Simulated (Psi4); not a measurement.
## Energy and gradient calculation, with input and output: S2F2

The run: energy and gradient calculation of S2F2 (Difluorodisulfane), SMILES FSSF. Method and program: PBE0/6-31G*, RKS (Psi4 1.11).

The geometry comes from this level: GFN2-xTB.

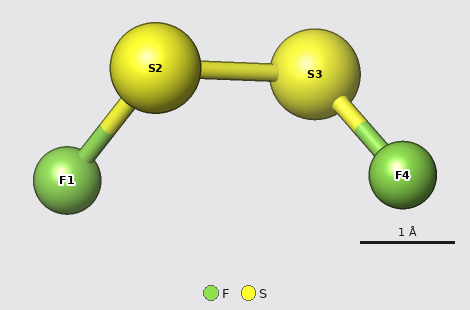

Fig. 1: The input geometry (ball-and-stick view, seen on its broad side; atoms are numbered from 1 in the order of the input). Bond lengths as drawn: F–S 1.69 Å and S–S 1.92 Å.

**Input file (f2s2.inp)**
```
memory 1600 MB

molecule {
  F     -1.807340    -0.221690    -0.627860
  S     -0.459150     0.805490    -0.623660
  S      1.055580    -0.303530    -0.217800
  F      1.210900    -0.280260     1.469320
  symmetry c1
}

set {
  basis 6-31G*
  scf_type df
  guess gwh
}

E = gradient('pbe0')
print_variables()
```

Hardware: 1 thread of Intel Xeon (Sapphire Rapids), 16 GiB of memory available, shared host.

Launched with:
```bash
psi4 -n 1 f2s2.inp f2s2.out
```

**Output**
```
Psi4 1.11 release

gradient() will perform analytic gradient computation.

   => Loading Basis Set <=

    Name: 6-31G*
    Role: ORBITAL
    Keyword: BASIS

         ---------------------------------------------------------
                                   SCF
                              RKS Reference
                        1 Threads,   1525 MiB Core
         ---------------------------------------------------------

  ==> Geometry <==

    Molecular point group: c1
    Full point group: C1

    Geometry (in Angstrom), charge = 0, multiplicity = 1:

       Center              X                  Y                   Z               Mass
    ------------   -----------------  -----------------  -----------------  -----------------
         F           -1.883243696491    -0.285574557323    -0.520770328704    18.998403162730
         S           -0.535053696491     0.741605442677    -0.516570328704    31.972071174400
         S            0.979676303509    -0.367414557323    -0.110710328704    31.972071174400
         F            1.134996303509    -0.344144557323     1.576409671296    18.998403162730

  Running in c1 symmetry.

  Rotational constants: A =      0.34392  B =      0.08999  C =      0.08386 [cm^-1]
  Rotational constants: A =  10310.58077  B =   2697.93653  C =   2514.01824 [MHz]
  Nuclear repulsion =  224.834004591039388

  Charge       = 0
  Multiplicity = 1
  Electrons    = 50
  Nalpha       = 25
  Nbeta        = 25

  ==> Algorithm <==

  SCF Algorithm Type is DF.
  DIIS enabled.
  MOM disabled.
  Fractional occupation disabled.
  Guess Type is GWH.
  Energy threshold   = 1.00e-08
  Density threshold  = 1.00e-08
  Integral threshold = 1.00e-12

  ==> Primary Basis <==

  Basis Set: 6-31G*
    Blend: 6-31G*
    Number of shells: 28
    Number of basis functions: 68
    Number of Cartesian functions: 68
    Spherical Harmonics?: false
    Max angular momentum: 2

  ==> DFT Potential <==

   => LibXC <=

    Version 7.1.2

   => Composite Functional: PBE0 <=

    PBE0 Hyb-GGA Exchange-Correlation Functional

    Deriv               =              1
    GGA                 =           TRUE
    Meta                =          FALSE

    Exchange Hybrid     =           TRUE
    MP2 Hybrid          =          FALSE

   => Exchange Functionals <=

    0.7500   Perdew, Burke & Ernzerhof

   => Exact (HF) Exchange <=

    0.2500               HF

   => Correlation Functionals <=

    1.0000   Perdew, Burke & Ernzerhof

   => LibXC Density Thresholds  <==

    XC_HYB_GGA_XC_PBEH:  1.00E-15

   => Molecular Quadrature <=

    Radial Scheme          =       TREUTLER
    Pruning Scheme         =           NONE
    Nuclear Scheme         =       TREUTLER

    Blocking Scheme        =         OCTREE
    BS radius alpha        =              1
    Pruning alpha          =              1
    Radial Points          =             75
    Spherical Points       =            302
    Total Points           =          85235
    Total Blocks           =            696
    Max Points             =            256
    Max Functions          =             66
    Weights Tolerance      =       1.00E-15

   => Loading Basis Set <=

    Name: (6-31G* AUX)
    Role: JKFIT
    Keyword: DF_BASIS_SCF

  ==> Integral Setup <==

  DFHelper Memory: AOs need 0.017 GiB; user supplied 0.987 GiB.
  SCF_SUBTYPE=INCORE selected. In-core MEM_DF algorithm will be used.
  Using in-core AOs.

  ==> MemDFJK: Density-Fitted J/K Matrices <==

    J tasked:                   Yes
    K tasked:                   Yes
    wK tasked:                   No
    Memory [MiB]:              1011
    Algorithm:                 Core
    Schwarz Cutoff:           1E-12
    Mask sparsity (%):       2.5087
    Fitting Condition:        1E-10

   => Auxiliary Basis Set <=

  Basis Set: (6-31G* AUX)
    Blend: CC-PVDZ-JKFIT
    Number of shells: 120
    Number of basis functions: 422
    Number of Cartesian functions: 422
    Spherical Harmonics?: false
    Max angular momentum: 3

  Cached 100.0% of DFT collocation blocks in 0.130 [GiB].

  Minimum eigenvalue in the overlap matrix is 8.6791546741E-03.
  Reciprocal condition number of the overlap matrix is 1.7405575182E-03.
    Using symmetric orthogonalization.

  ==> Pre-Iterations <==

  SCF Guess: Generalized Wolfsberg-Helmholtz applied to core Hamiltonian.

   -------------------------------------------------------
    Irrep   Nso     Nmo     Nalpha   Nbeta   Ndocc  Nsocc
   -------------------------------------------------------
     A         68      68      25      25      25       0
   -------------------------------------------------------
    Total      68      68      25      25      25       0
   -------------------------------------------------------

  ==> Iterations <==

                           Total Energy        Delta E     RMS |[F,P]|

   @DF-RKS iter   1:  -991.00457840585216   -9.91005e+02   7.05461e-02 ADIIS/DIIS
   @DF-RKS iter   2:  -995.09018475760092   -4.08561e+00   1.43205e-02 ADIIS/DIIS
   @DF-RKS iter   3:  -994.41055586617620    6.79629e-01   2.05428e-02 ADIIS/DIIS
   @DF-RKS iter   4:  -995.45282012563814   -1.04226e+00   4.31015e-03 ADIIS/DIIS
   @DF-RKS iter   5:  -995.47752672958018   -2.47066e-02   3.44236e-03 ADIIS/DIIS
   @DF-RKS iter   6:  -995.50531190896811   -2.77852e-02   7.66856e-04 ADIIS/DIIS
   @DF-RKS iter   7:  -995.50622207403001   -9.10165e-04   2.86940e-04 ADIIS/DIIS
   @DF-RKS iter   8:  -995.50635264647644   -1.30572e-04   7.53958e-05 DIIS
   @DF-RKS iter   9:  -995.50636584293284   -1.31965e-05   1.14726e-05 DIIS
   @DF-RKS iter  10:  -995.50636635798446   -5.15052e-07   2.91066e-06 DIIS
   @DF-RKS iter  11:  -995.50636638350602   -2.55216e-08   7.93300e-07 DIIS
   @DF-RKS iter  12:  -995.50636638517210   -1.66608e-09   1.29378e-07 DIIS
   @DF-RKS iter  13:  -995.50636638523008   -5.79803e-11   3.16820e-08 DIIS
   @DF-RKS iter  14:  -995.50636638523213   -2.04636e-12   4.97718e-09 DIIS
  Energy and wave function converged.

  ==> Post-Iterations <==

   Electrons on quadrature grid:
      Ntotal   =   49.9999551173 ; deviation = -4.488e-05

    Orbital Energies [Eh]
    ---------------------

    Doubly Occupied:

       1A    -89.154398     2A    -89.154255     3A    -24.793870
       4A    -24.793795     5A     -8.116890     6A     -8.116696
       7A     -6.056797     8A     -6.056561     9A     -6.051207
      10A     -6.050740    11A     -6.043809    12A     -6.043660
      13A     -1.220459    14A     -1.216133    15A     -0.882884
      16A     -0.687088    17A     -0.543023    18A     -0.496212
      19A     -0.484003    20A     -0.451246    21A     -0.449911
      22A     -0.432148    23A     -0.369872    24A     -0.312506
      25A     -0.310306

    Virtual:

      26A     -0.068013    27A     -0.064063    28A     -0.013738
      29A      0.237593    30A      0.281799    31A      0.321228
      32A      0.335913    33A      0.338628    34A      0.373877
      35A      0.377881    36A      0.465527    37A      0.553944
      38A      0.554976    39A      0.650311    40A      0.706171
      41A      0.738952    42A      0.789672    43A      0.818777
      44A      0.896449    45A      0.898456    46A      1.180950
      47A      1.184226    48A      1.239698    49A      1.264945
      50A      1.275844    51A      1.304609    52A      1.332425
      53A      1.598879    54A      1.671448    55A      1.850653
      56A      1.851090    57A      1.852200    58A      1.871613
      59A      1.924866    60A      1.925175    61A      1.934029
      62A      1.946440    63A      2.489582    64A      2.498634
      65A      3.779818    66A      3.846281    67A      3.966403
      68A      4.001811

    Final Occupation by Irrep:
              A
    DOCC [    25 ]
    NA   [    25 ]
    NB   [    25 ]

  @DF-RKS Final Energy:  -995.50636638523213

   => Energetics <=

    Nuclear Repulsion Energy =            224.8340045910393883
    One-Electron Energy =               -1825.6291483634977340
    Two-Electron Energy =                 659.5851434594076181
    DFT Exchange-Correlation Energy =     -54.2963660721815273
    Empirical Dispersion Energy =           0.0000000000000000
    VV10 Nonlocal Energy =                  0.0000000000000000
    Total Energy =                       -995.5063663852321270

Computation Completed

Properties will be evaluated at   0.000000,   0.000000,   0.000000 [a0]

Properties computed using the SCF density matrix

 Multipole Moments:

 ------------------------------------------------------------------------------------
     Multipole            Electronic (a.u.)      Nuclear  (a.u.)        Total (a.u.)
 ------------------------------------------------------------------------------------

 L = 1.  Multiply by 2.5417464519 to convert [e a0] to [Debye]
 Dipole X            :         -0.3656008            0.7175955            0.3519946
 Dipole Y            :         -0.3098401            0.6039227            0.2940826
 Dipole Z            :          0.5180641           -1.0123951           -0.4943311
 Magnitude           :                                                    0.6743501

 ------------------------------------------------------------------------------------

	total time  =          3 seconds =       0.05 minutes

         ------------------------------------------------------------
                                   SCF GRAD
         ------------------------------------------------------------

  ==> Geometry <==

    Molecular point group: c1
    Full point group: C1

    Geometry (in Angstrom), charge = 0, multiplicity = 1:

       Center              X                  Y                   Z               Mass
    ------------   -----------------  -----------------  -----------------  -----------------
         F           -1.883243696491    -0.285574557323    -0.520770328704    18.998403162730
         S           -0.535053696491     0.741605442677    -0.516570328704    31.972071174400
         S            0.979676303509    -0.367414557323    -0.110710328704    31.972071174400
         F            1.134996303509    -0.344144557323     1.576409671296    18.998403162730

  Nuclear repulsion =  224.834004591039388

  ==> Basis Set <==

  Basis Set: 6-31G*
    Blend: 6-31G*
    Number of shells: 28
    Number of basis functions: 68
    Number of Cartesian functions: 68
    Spherical Harmonics?: false
    Max angular momentum: 2

  ==> DFJKGrad: Density-Fitted SCF Gradients <==

    Gradient:                    1
    J tasked:                  Yes
    K tasked:                  Yes
    wK tasked:                  No
    Integrals threads:           1
    Memory [MiB]:             1144
    Schwarz Cutoff:          1E-12
    Fitting Condition:       1E-10

   => Auxiliary Basis Set <=

  Basis Set: (6-31G* AUX)
    Blend: CC-PVDZ-JKFIT
    Number of shells: 120
    Number of basis functions: 422
    Number of Cartesian functions: 422
    Spherical Harmonics?: false
    Max angular momentum: 3

  ==> DFT Potential <==

   => LibXC <=

    Version 7.1.2

   => Composite Functional: PBE0 <=

    PBE0 Hyb-GGA Exchange-Correlation Functional

    Deriv               =              1
    GGA                 =           TRUE
    Meta                =          FALSE

    Exchange Hybrid     =           TRUE
    MP2 Hybrid          =          FALSE

   => Exchange Functionals <=

    0.7500   Perdew, Burke & Ernzerhof

   => Exact (HF) Exchange <=

    0.2500               HF

   => Correlation Functionals <=

    1.0000   Perdew, Burke & Ernzerhof

   => LibXC Density Thresholds  <==

    XC_HYB_GGA_XC_PBEH:  1.00E-15

   => Molecular Quadrature <=

    Radial Scheme          =       TREUTLER
    Pruning Scheme         =           NONE
    Nuclear Scheme         =       TREUTLER

    Blocking Scheme        =         OCTREE
    BS radius alpha        =              1
    Pruning alpha          =              1
    Radial Points          =             75
    Spherical Points       =            302
    Total Points           =          85235
    Total Blocks           =            696
    Max Points             =            256
    Max Functions          =             66
    Weights Tolerance      =       1.00E-15

  -Total Gradient:
     Atom            X                  Y                   Z
    ------   -----------------  -----------------  -----------------
       1       -0.015802014578    -0.014120686424    -0.000252564069
       2        0.015470688772     0.016518851000     0.001513825331
       3       -0.000346465565    -0.004133792706    -0.022319481169
       4        0.000817589650     0.001843795932     0.020897049191

	total time  =          0 seconds =       0.00 minutes

  Variable Map:
  ----------------------------------------------------------------------------
  "CURRENT ENERGY"              =>    -995.506366385232
  "CURRENT REFERENCE ENERGY"    =>    -995.506366385232
  "DD SOLVATION ENERGY"         =>       0.000000000000
  "DFT FUNCTIONAL TOTAL ENERGY" =>    -995.506366385232
  "DFT TOTAL ENERGY"            =>    -995.506366385232
  "DFT VV10 ENERGY"             =>       0.000000000000
  "DFT XC ENERGY"               =>     -54.296366072182
  "GRID ELECTRONS ALPHA"        =>      24.999977558652
  "GRID ELECTRONS BETA"         =>      24.999977558652
  "GRID ELECTRONS TOTAL"        =>      49.999955117305
  "NUCLEAR REPULSION ENERGY"    =>     224.834004591039
  "ONE-ELECTRON ENERGY"         =>   -1825.629148363498
  "PCM POLARIZATION ENERGY"     =>       0.000000000000
  "PE ENERGY"                   =>       0.000000000000
  "SCF ITERATION ENERGY"        =>    -995.506366385232
  "SCF ITERATIONS"              =>      14.000000000000
  "SCF TOTAL ENERGY"            =>    -995.506366385232
  "TWO-ELECTRON ENERGY"         =>     659.585143459408
  "XC GRID RADIAL POINTS"       =>      75.000000000000
  "XC GRID SPHERICAL POINTS"    =>     302.000000000000
  "XC GRID TOTAL POINTS"        =>   85235.000000000000

  Array Variable Map:
  ----------------------------------------------------------------------------
  "CURRENT DIPOLE"              =>       0.351994646882 ... -0.494331066586 1 by 3
  "CURRENT GRADIENT"            =>      -0.015802014578 ... 0.020897049191 4 by 3
  "DFT TOTAL GRADIENT"          =>      -0.015802014578 ... 0.020897049191 4 by 3
  "SCF DIPOLE"                  =>       0.351994646882 ... -0.494331066586 1 by 3
  "SCF TOTAL ENERGIES"          =>    -991.004578405852 ... -995.506366385232 1 by 14
  "SCF TOTAL GRADIENT"          =>      -0.015802014578 ... 0.020897049191 4 by 3

    Psi4 run time: 0:00:03.26
```

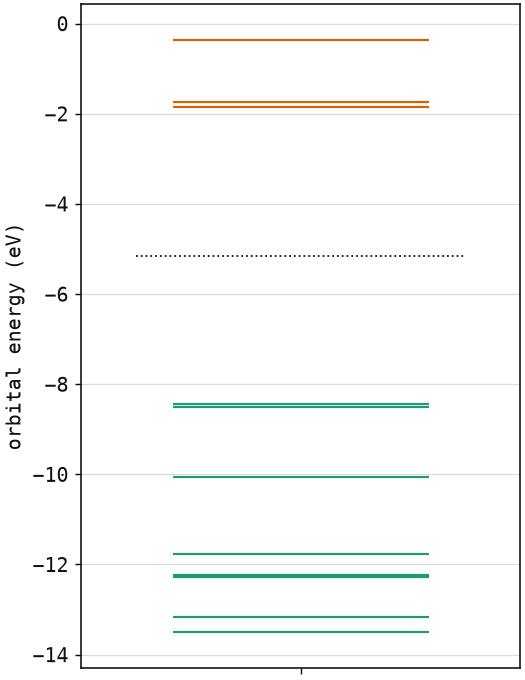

Fig. 2: Orbital energies near the frontier; the dotted line parts filled from empty levels, and levels within 0.02 eV of each other stand side by side. Highest filled −8.44 eV, lowest empty −1.85 eV, 6.59 eV apart.

**Results in brief**

| quantity | value |
| --- | --- |
| outcome | converged |
| total energy | −995.506366 hartree |
| basis functions | 68 |
| largest force | 1.167 eV/Å |
| HOMO | −8.44 eV |
| LUMO | −1.85 eV |
| dipole moment | 1.71 D |
| wall time | 4.2 s |
| peak memory | 0.35 GiB |
